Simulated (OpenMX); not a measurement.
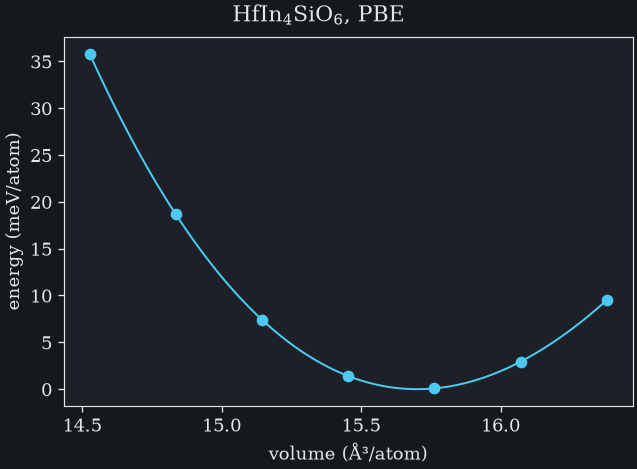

The figure shows the energy against volume for HfIn₄SiO₆, space group C2/m (No. 12) (cell built by us, not taken from a database).

Starting cell:
```yaml
crystal:
  lattice:
    - [2.41414, -8.12134, -0.00008]
    - [2.41414, 8.12134, -0.00008]
    - [-0.99593, 0.00000, 4.72934]
  atoms:
    - { symbol: Hf, position: [0.00000, 0.00000, 0.00000] }
    - { symbol: In, position: [0.66331, 0.33669, 0.00000] }
    - { symbol: In, position: [0.16209, 0.83791, 0.50000] }
    - { symbol: In, position: [0.33669, 0.66331, 0.00000] }
    - { symbol: In, position: [0.83791, 0.16209, 0.50000] }
    - { symbol: Si, position: [0.50000, 0.50000, 0.50000] }
    - { symbol: O, position: [0.73030, 0.73030, 0.27048] }
    - { symbol: O, position: [0.26970, 0.26970, 0.72952] }
    - { symbol: O, position: [0.19567, 0.35702, 0.27610] }
    - { symbol: O, position: [0.64298, 0.80433, 0.72390] }
    - { symbol: O, position: [0.80433, 0.64298, 0.72390] }
    - { symbol: O, position: [0.35702, 0.19567, 0.27610] }
```

How it was computed, with OpenMX 3.8.5: DFT in numerical atomic orbitals with pseudopotentials, no spin polarisation; energies at scaled volumes of the given cell, shape and fractions fixed, counted from the fit's minimum, third-order Birch-Murnaghan fit. Level: PBE.

k mesh 7×7×7; occupations Fermi–Dirac; smearing width 0.05 eV; potentials OpenMX 2013 PBE set; program settings basis quick, basis files Hf Hf7.0-s3p2d2, basis files In In7.0-s3p2d1, basis files Si Si7.0-s2p1d1, basis files O O6.0-s2p2.

### How stiff is the solid, and where is its volume at rest?

A third-order Birch–Murnaghan fit gives V0 = 15.70 Å³/atom, B0 = 112 GPa and B′ = 4.8.

Caveats: few d functions beyond semicore; shape and atomic fractions are frozen while scaling, which makes layered, chain and framework solids too stiff.

Time and hardware: 7 of the runs behind this (PBE single point; inputs of 12 atoms) needed 4.9 to 5.2 min of wall time each (median 5.1 min), on one thread of Arm Neoverse V2. Launch command: `openmx HfIn4SiO6.dat -nt 1 > HfIn4SiO6.std`. The hosts were shared with other jobs, which can slow a run.
